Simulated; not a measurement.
Single-point calculation, with input and output: LaZn

- system: LaZn (Pm-3m, 2 atoms in the cell)
- method: DFT, PBEsol, plane waves, PAW, no spin polarisation

The structure was built on a prototype by a generator; it need not be a known phase. Figures and captions count atoms from 1; the log counts them from 0 in places.

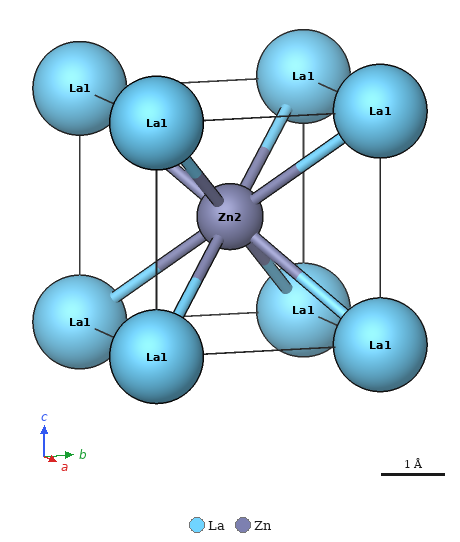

*The structure as given in the input (ball-and-stick view of the cell of the calculation, seen slightly off an axis; atoms are numbered from 1 in the order of the input). An atom can appear more than once, as a periodic image.*

Near neighbours in the periodic cell (some may lie outside the picture): La has 8 Zn at 3.26 Å; Zn has 8 La at 3.26 Å.

The input:
```yaml
crystal:
  lattice:
    - [3.7673868326, 0.0, 0.0]
    - [0.0, 3.7673868326, 0.0]
    - [0.0, 0.0, 3.7673868326]
  atoms:
    - { symbol: La, position: [0.0, 0.0, 0.0] }
    - { symbol: Zn, position: [0.5, 0.5, 0.5] }
kpoints:
  mp_grid: { grid: [8, 8, 8], shift: [0.5, 0.5, 0.5] }
hamiltonian:
  xc: pbesol
scf:
  occupations: { method: gaussian, width: 0.05 }
output:
  forces: true
  eigenvalues: true
  stress: true
```

Launched with:
```bash
dft run input.yaml --threads 8 --pin off --max-ram 14336MiB --backend cpu --events-out ev --progress --plain --runs-dir out
```

Output:
```
Engine: dft, x86_64-unknown-linux-gnu
Pseudopotentials: kind: paw
Pseudopotential: La, paw, valence charge 11, recommended cutoff 420 eV (normal), La.paw
Pseudopotential: Zn, paw, valence charge 12, recommended cutoff 420 eV (normal), Zn.paw
Functional definition: PBEsol
  exchange = pbesol_x
  correlation = pbesol_c
Crystal: 2 atoms, lattice volume = 53.471 Å³
Basis set: ecut = 420 eV, 1021 PW (Γ), exchange–correlation on 54×54×54 points (8 copies of the dense FFT grid, shifted against one another)
Bands: 16, of which v1, the nominal top of the filled ones, is band 12 counted from 1 (11 counted from 0)
Symmetry: 48 space group operations
Space group: Pm-3m (ITA 221), of the structure as read, at distance tolerance 3.8e-5 Å
k-points: 20 of 512
Non-local potential: La, projectors of the file, l = 0: 3, l = 1: 2, l = 2: 2, l = 3: 3
Non-local potential: Zn, projectors of the file, l = 0: 2, l = 1: 2, l = 2: 3, l = 3: 1
PAW form: soft (Blöchl's): semilocal exchange-correlation on the pseudo side does not see the compensation charge
PAW frozen core: La, regenerated for the run's functional, and the local potential with it (the file was generated under x = pbe(κ = 0.804, μ = 0.2195149727645171), c = pbe(β = 0.06672455060314922))
PAW frozen core: Zn, regenerated for the run's functional, and the local potential with it (the file was generated under x = pbe(κ = 0.804, μ = 0.2195149727645171), c = pbe(β = 0.06672455060314922))
PAW one-centre angular grid: La, 590 points (default); XC on 64 Gauss nodes
PAW one-centre angular grid: Zn, 590 points (default); XC on 64 Gauss nodes
Initial density: superposition of atomic densities (neutral atoms: chi_scale 0, normalization atom), corrected by the library's trained network
Initial wavefunctions: pseudopotential atomic-orbital guess
Functional: x = pbesol(κ = 0.804, μ = 0.12345679012345678), c = pbesol(β = 0.046)
SCF iter   1: F=—  HF=-9442.725767 eV  |F-HF|=—  |Δ(HF+E_count)|=         —  Δρ=2.75e-3  dr2=2.04e-3  ethr=1.77e-3  ⟨swp⟩=4.7  Hψ=1416  notcnv=0
preconditioner: auto → Resta (q_TF=auto, 2.370 Å⁻¹)  ε∞=6.7  [insulator: Δε(μ)=0.084 eV  Ē_g=9.754 eV  σ=0.050 eV  W_gap=0.63  n_scr=18 (ndim 8)  ℏωp=23.3 eV  f_vac=0.000  D(μ)=1.16/eV (n_scr^D=6)  ε∞_Penn≈6.7]
SCF iter   2: F=—  HF=-9442.724471 eV  |F-HF|=—  |Δ(HF+E_count)|=   1.30e-3  Δρ=8.04e-4  dr2=1.16e-4  ethr=8.85e-6  ⟨swp⟩=2.0  Hψ=744  notcnv=0  defer=2
SCF iter   3: F=—  HF=-9442.724398 eV  |F-HF|=—  |Δ(HF+E_count)|=   7.32e-5  Δρ=6.34e-4  dr2=9.76e-5  ethr=5.06e-7  ⟨swp⟩=2.0  Hψ=466  notcnv=0  defer=2
SCF iter   4: F=—  HF=-9442.724420 eV  |F-HF|=—  |Δ(HF+E_count)|=   2.24e-5  Δρ=2.11e-4  dr2=1.01e-5  ethr=4.24e-7  ⟨swp⟩=2.0  Hψ=390  notcnv=0  defer=2
SCF iter   5: F=—  HF=-9442.724423 eV  |F-HF|=—  |Δ(HF+E_count)|=   2.59e-6  Δρ=5.58e-5  dr2=7.33e-7  ethr=4.37e-8  ⟨swp⟩=2.4  Hψ=431  notcnv=0  defer=2
SCF iter   6: F=-9442.724423 eV  HF=-9442.724423 eV  |F-HF|=2.92e-9  |Δ(HF+E_count)|=   2.83e-7  Δρ=8.95e-6  dr2=2.67e-8  ethr=4.35e-10  ⟨swp⟩=3.7  Hψ=1244  notcnv=0
SCF 1 converged in 6 iterations: F = -9442.724423 eV  dr2 = 2.67e-8
  greatest PAW one-centre occupation: 0.983 electrons in one spin orbital (limit 2), on the Zn atom at site 1 (counted from 0), in its partial waves of l = 2
SCF converged after 6 iterations
Free energy (F): -9442.724423 eV
Harris-Foulkes:  -9442.724423 eV  (|F-HF|=2.92e-9)
Internal energy: -9442.722962 eV  (E = F + TS)
E sigma→0 (E₀):  -9442.723692 eV
Entropy (-TS):   -0.001461 eV (-0.730 meV/atom)
Fermi energy:    10.449488 eV
--- Per-component energies (eV) ---
  E_band       = -3.293970
  E_kinetic    = 322.487732
  E_local      = -2106.210348  (includes V_loc(G=0)·N_el)
  E_nonlocal   = 707.585599
  E_hartree    = 863.228847
  E_xc         = -273.912397
  E_vxc        = -199.437402  (∫ρ·V_xc dr)
  E_paw        = -7115.350351  (= ΣΔE_a)
  E_vpaw       = -454.182016  (= ΣTr[D̂ρ^β])
  E_aug_tail   = -0.000375  (compensation charges beyond the density's cutoff)
  E_ewald      = -1841.518534
  E_core_change = 0.966864  (= ΣΔE_core)
  E_smearing   = -0.001461  (= −TS)
  E_closure    = -0.000000  (closes the sum)
  Σ components = -9442.724423   (vs F -9442.724423, Δ=0.00e0)
--- Forces (eV/Å), atoms counted from 1 ---
  atom   1  La    -0.00000000     0.00000000     0.00000000
  atom   2  Zn     0.00000000    -0.00000000    -0.00000000
  max |Σ_I F_I| component: 5.26e-30 eV/Å
--- Stress (GPa, compression-positive) ---
       -3.131914       0.000000       0.000000
        0.000000      -3.131914       0.000000
        0.000000       0.000000      -3.131914
  P = ⅓ Tr σ = -3.1319 GPa (-31.319 kbar)
--- Band table (eV; the first three rows and the last of 20) ---
  k-point 0: bands = ["-22.3629", "-5.7521", "-5.7408", "-5.7408", "3.4811", "3.4811", "3.5994", "3.5994", "3.6058", "4.6117", "10.1303", "10.1303", "11.9638", "12.0729", "12.0729", "12.2270"]
  k-point 1: bands = ["-22.3456", "-5.9754", "-5.7265", "-5.7208", "3.4919", "3.5283", "3.5921", "3.5999", "3.6089", "5.0701", "10.2141", "10.2433", "11.7000", "11.9492", "12.0597", "12.2163"]
  k-point 2: bands = ["-22.3209", "-6.2789", "-5.6966", "-5.6923", "3.5072", "3.5871", "3.5932", "3.6012", "3.6098", "5.8549", "9.4839", "10.4355", "11.6490", "11.8156", "12.0312", "12.1874"]
  k-point 19: bands = ["-22.1905", "-6.2491", "-6.2450", "-6.2450", "3.5795", "3.5953", "3.5953", "3.7049", "3.7049", "7.7145", "8.5325", "8.5325", "9.7740", "12.2368", "12.2368", "12.2442"]
```

Key numbers:

```csv
quantity,value
outcome,converged
space group (tolerance 0.01 Å),Pm-3m (221)
electrons treated,23
free energy,−9442.7244 eV
Fermi energy,10.449 eV
gap on the k-point mesh,none (metallic)
pressure,−3.13 GPa
largest force (length of the vector),under 0.001 eV/Å
hardware,"8 threads of Intel Xeon @ 2.50GHz (Skylake/Cascade Lake), 32 GiB of memory available, shared host"
wall time,0.58 s (CPU time 2 s)
peak memory,0.44 GiB
```

Settings chosen away from the usual ones: kpoints.mp_grid.shift set to [0.5, 0.5, 0.5]; hamiltonian.xc set to pbesol (from pbe); basis.ecutwfc removed.
